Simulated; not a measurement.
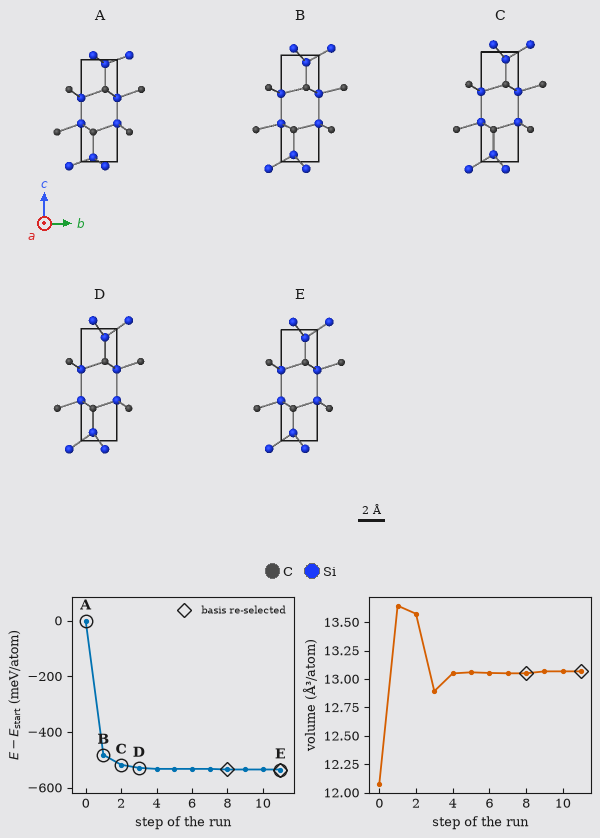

Frames of a relaxation of crystalline Si2C (a generated structure, set up in P-3m1), marked on the history of the run. A ball-and-stick model of the cell of the calculation, seen along the a axis.

Method: DFT, PBE, plane waves, PAW. (plane-wave cutoff 420 eV; k-point mesh 12 × 12 × 4; occupations fermi dirac; smearing width 0.02 eV; no spin polarisation; cell and atoms relaxed; force threshold 0.005 eV/Å)

**Describe the path.**

The energy falls by 535 meV per atom in 9 accepted moves (11 points after the start). The largest force component goes from 8 to 0.0013 eV/Å. Pressure: 33.17 GPa at the start and 0.00 GPa at the end. The SCF was repeated twice at an unchanged geometry on a basis and grid sized afresh for the cell, which shifted the energy by 2.2 meV per atom at most. The largest moves relative to the cell, 0.26 Å, are those of Si atoms. By element the largest moves are Si 0.26 Å, C 0.01 Å. The drawn cell changes as follows: a = b 3.244 → 3.241 Å (−0.1 %), c 7.947 → 8.619 Å (+8.5 %); the volume changes by +8.2 %. Some distances before and after: Si–Si 1.987 → 2.383 Å, Si–Si 1.987 → 2.242 Å, C–Si 1.987 → 1.905 Å, C–Si 1.987 → 1.964 Å. Among the angles between lasting bonds that change: Si–Si–Si 109.5° → 92.6°, C–Si–Si 109.5° → 123.4°. The space group stays P-3m1 (No. 164). The run took 16 s on 4 threads of Arm Neoverse V1, on a shared host, peak memory 0.42 GiB. Energy changes below include the shifts from bases selected anew. From step 0 to 1: Si atoms move most (0.20 Å), volume +13.0 %, energy −482 meV per atom. From step 1 to 2: C atoms move most (0.06 Å), volume −0.5 %, energy −35.7 meV per atom. From step 2 to 3: Si atoms move most (0.07 Å), volume −5.0 %, energy −11.1 meV per atom. From step 3 to 11: Si atoms move most (0.03 Å), volume +1.4 %, energy −5.9 meV per atom.

```
step  E − E(0), meV/atom  largest force component, eV/Å  pressure, GPa  volume, Å³/atom                      note
   0                0.00                         7.9663          33.17           12.072                          
   1             -482.22                         1.1777          -3.77           13.644                          
   2             -517.91                         0.5271          -4.11           13.573                          
   3             -529.00                         0.5901           0.60           12.892                          
   4             -532.72                         0.0533          -0.07           13.049                          
   5             -532.73                         0.0301          -0.04           13.058                          
   6             -532.75                         0.0021          -0.03           13.053                          
   7             -532.75                         0.0007           0.01           13.049                          
   8             -534.92                         0.0042           0.22           13.049  same geometry, new basis
   9             -534.92                         0.0064           0.00           13.066                          
  10             -534.92                         0.0013           0.00           13.067                          
  11             -534.94                         0.0013           0.00           13.067  same geometry, new basis
```
